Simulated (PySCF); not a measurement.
# Geometry relaxation of ZnBH₂Cl

The run: geometry relaxation of ZnBH₂Cl. Method and program: RKS PBE0-D4/def2-TZVP, density fitting (PySCF 2.14.0).

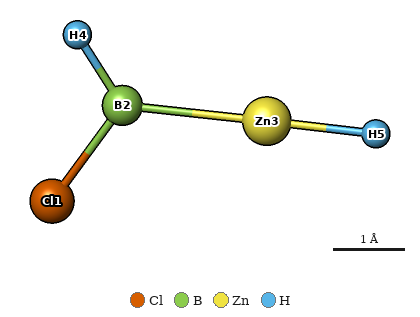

*The structure as given in the input (ball-and-stick view, seen at a tilt; atoms are numbered from 1 in the order of the input). Sticks mark near contacts.*

The input:
```python
import json, numpy as np
from pyscf import gto, scf, dft, mp, cc
EV, BOHR = 27.211386245988, 0.529177210903
mol = gto.M(atom="""
Cl -0.805376 -1.681214 1.178616
B -0.684951 -0.410344 -0.045202
Zn 1.024731 0.756489 -0.149480
H -1.669862 -0.326305 -0.758997
H 2.320887 1.630712 -0.218199
""", basis="def2-tzvp", charge=0, spin=0, max_memory=4335, verbose=0)
def mean_field(mol, dm=None):
    mf = dft.RKS(mol, xc="pbe0").density_fit()
    mf.conv_tol = 1e-9; mf.grids.level = 4
    mf.kernel(dm0=dm)
    if not mf.converged: mf = mf.newton().run(mf.mo_coeff, mf.mo_occ)
    assert mf.converged
    return mf
def d4(mol):
    from pyscf.dispersion.dftd4 import DFTD4Dispersion
    real = gto.M(atom=[(mol.atom_pure_symbol(i), mol.atom_coord(i)) for i in range(5)], unit='B', charge=mol.charge, spin=None, basis='def2-svp', verbose=0)
    r = DFTD4Dispersion(real, xc="pbe0", atm=True).get_dispersion(grad=True); return r["energy"], r["gradient"]
def energy_and_gradient(mol, dm=None):
    mf = mean_field(mol, dm); e, g = d4(mol)
    return mf, (mf.e_tot + e) * EV, (mf.nuc_grad_method().kernel()[:5] + g) * EV / BOHR
out = {}
# rational-function steps on a BFGS-updated Hessian; the first Hessian (eV/A^2) comes from GFN2-xTB
H = np.load("h0.npy"); x = mol.atom_coords(unit="A").ravel(); dm = old = None; trust = 0.2; steps = []
for it in range(90):
    mol.set_geom_(x.reshape(-1, 3), unit="A"); mf, e, g = energy_and_gradient(mol, dm); g = g.ravel(); dm = mf.make_rdm1()
    print(f"relax step {it + 1}: E = {e:.6f} eV, largest force component {abs(g).max():.4f} eV/A", flush=True); steps.append([e, x.reshape(-1, 3).tolist(), (-g).reshape(-1, 3).tolist()])
    if abs(g).max() < 0.008: out['converged'] = True; break
    if old is not None:
        s, z = x - old[0], g - old[1]
        if s @ z > 1e-8: H = H + np.outer(z, z) / (s @ z) - np.outer(H @ s, H @ s) / (s @ H @ s)
        trust = max(0.03, trust / 2) if e > old[2] + 1e-4 else min(0.35, trust * 1.3)
    w, V = np.linalg.eigh(H); w = np.maximum(abs(w), 0.08); f = V.T @ g; M = np.diag(np.append(w, 0.0)); M[-1, :-1] = M[:-1, -1] = f
    dx = V @ (-f / (w - np.linalg.eigvalsh(M)[0])); big = np.linalg.norm(dx.reshape(-1, 3), axis=1).max(); dx *= min(1, trust / big)
    old = (x, g, e); x = x + dx
out.update(energy=e, forces=steps[-1][2], positions=steps[-1][1], steps=steps)
out['s2'] = mf.spin_square()[0]; out['nelec'] = mol.nelec
print(f"Total energy {out['energy']:.6f} eV, <S^2> {out['s2']:.4f}")
json.dump(out, open("out.json", "w"), default=float)
```

Run on 2 threads of INTEL XEON PLATINUM @ 2.10GHz, 23 GiB of memory available, shared host.

Command:
```bash
OMP_NUM_THREADS=2 python run.py
```

The program's output:
```
relax step 1: E = -61639.833849 eV, largest force component 0.4423 eV/A
relax step 2: E = -61639.841720 eV, largest force component 0.1584 eV/A
relax step 3: E = -61639.842822 eV, largest force component 0.0418 eV/A
relax step 4: E = -61639.842479 eV, largest force component 0.0865 eV/A
relax step 5: E = -61639.843165 eV, largest force component 0.0135 eV/A
relax step 6: E = -61639.843030 eV, largest force component 0.0171 eV/A
relax step 7: E = -61639.843181 eV, largest force component 0.0066 eV/A
```

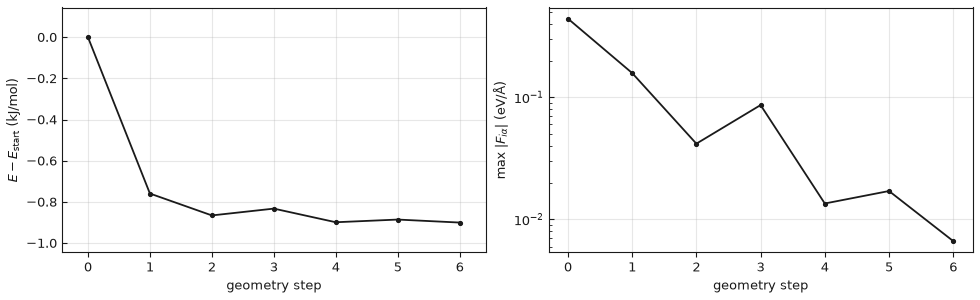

*Progress of the relaxation, step by step (the first geometry is step 0 here and step 1 in the log).*

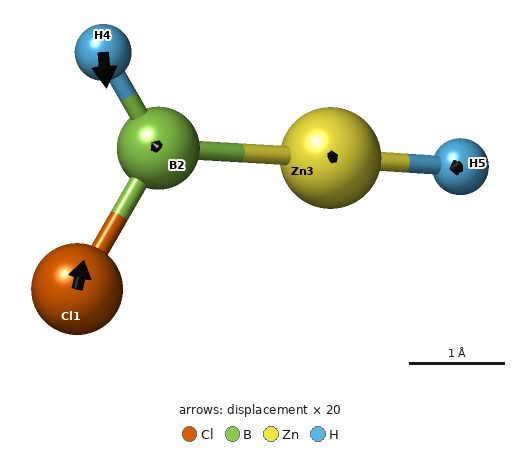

*The starting structure with the displacements as black arrows, magnified 20 times (ball-and-stick view, seen at a tilt). The two geometries are laid on each other by the best rigid fit.*

The atom that moves furthest after the best rigid fit is H4 (0.019 Å). By element the largest moves are H 0.019 Å, Cl 0.016 Å, B 0.005 Å, Zn 0.005 Å. Distances before and after: B2–H4 1.219 → 1.197 Å, Cl1–B2 1.768 → 1.754 Å, Zn3–H5 1.565 → 1.554 Å, B2–Zn3 2.073 → 2.081 Å. After 6 geometry steps the energy has fallen by 0.90 kJ/mol. The largest force component goes from 0.44 to 0.0066 eV/Å. (Atoms are counted from 1 in the order of the input.)

```
Total energy -61639.843181 eV, <S^2> 0.0000
```

Trajectory as extended XYZ (Å, eV, eV/Å), 7 frames, from step=1 to step=7:
```
5
Properties=species:S:1:pos:R:3:forces:R:3 step=1 energy=-61639.83385
Cl   -0.8054   -1.6812    1.1786    0.0019   0.2402  -0.2448
B    -0.6850   -0.4103   -0.0452   -0.4423  -0.2098  -0.0670
Zn    1.0247    0.7565   -0.1495    0.1864   0.1177  -0.0021
H    -1.6699   -0.3263   -0.7590    0.3707  -0.0707   0.3085
H     2.3209    1.6307   -0.2182   -0.1164  -0.0776   0.0054
5
Properties=species:S:1:pos:R:3:forces:R:3 step=2 energy=-61639.84172
Cl   -0.7991   -1.6634    1.1628   -0.0108  -0.1178   0.1135
B    -0.6943   -0.4118   -0.0505    0.1584   0.1340  -0.0374
Zn    1.0262    0.7652   -0.1586   -0.0910  -0.0725   0.0184
H    -1.6637   -0.3409   -0.7399   -0.1050   0.0148  -0.0819
H     2.3182    1.6187   -0.2068    0.0486   0.0414  -0.0126
5
Properties=species:S:1:pos:R:3:forces:R:3 step=3 energy=-61639.84282
Cl   -0.8133   -1.6786    1.1661    0.0004   0.0121  -0.0126
B    -0.6866   -0.4140   -0.0431    0.0260  -0.0218   0.0418
Zn    1.0326    0.7563   -0.1424   -0.0193   0.0153  -0.0339
H    -1.6541   -0.3329   -0.7424   -0.0126   0.0049  -0.0133
H     2.3110    1.6357   -0.2307    0.0057  -0.0108   0.0180
5
Properties=species:S:1:pos:R:3:forces:R:3 step=4 energy=-61639.84248
Cl   -0.7907   -1.6698    1.1703    0.0026   0.0480  -0.0471
B    -0.6888   -0.4108   -0.0502   -0.0865  -0.0539  -0.0063
Zn    1.0204    0.7634   -0.1650    0.0739   0.0231   0.0366
H    -1.6672   -0.3404   -0.7408    0.0406  -0.0106   0.0369
H     2.3179    1.6216   -0.2067   -0.0304  -0.0067  -0.0200
5
Properties=species:S:1:pos:R:3:forces:R:3 step=5 energy=-61639.84316
Cl   -0.8029   -1.6750    1.1665    0.0002  -0.0080   0.0078
B    -0.6878   -0.4136   -0.0450   -0.0023   0.0135  -0.0105
Zn    1.0268    0.7626   -0.1512   -0.0043  -0.0105  -0.0020
H    -1.6590   -0.3380   -0.7417    0.0052  -0.0002   0.0033
H     2.3156    1.6276   -0.2207    0.0013   0.0050   0.0014
5
Properties=species:S:1:pos:R:3:forces:R:3 step=6 energy=-61639.84303
Cl   -0.8041   -1.6755    1.1673   -0.0004  -0.0017   0.0022
B    -0.6860   -0.4158   -0.0464    0.0163  -0.0074  -0.0005
Zn    1.0328    0.7534   -0.1568   -0.0158   0.0171   0.0096
H    -1.6591   -0.3350   -0.7386   -0.0076   0.0019  -0.0057
H     2.3114    1.6345   -0.2175    0.0077  -0.0101  -0.0056
5
Properties=species:S:1:pos:R:3:forces:R:3 step=7 energy=-61639.84318
Cl   -0.8010   -1.6763    1.1663    0.0000   0.0028  -0.0030
B    -0.6870   -0.4141   -0.0456    0.0026  -0.0045   0.0066
Zn    1.0278    0.7603   -0.1523    0.0025   0.0017  -0.0011
H    -1.6589   -0.3378   -0.7403   -0.0045   0.0001  -0.0030
H     2.3148    1.6288   -0.2198   -0.0004  -0.0002   0.0004
```

Summary:

- outcome: converged
- total energy: −61639.8432 eV
- largest force (length of the vector) at the end: 0.008 eV/Å
- wall time: 49 s (CPU time 90 s)
- peak memory: 1.2 GiB

Hardware used: 2 threads of Intel Xeon Platinum 8581C. The machine was shared with other jobs.
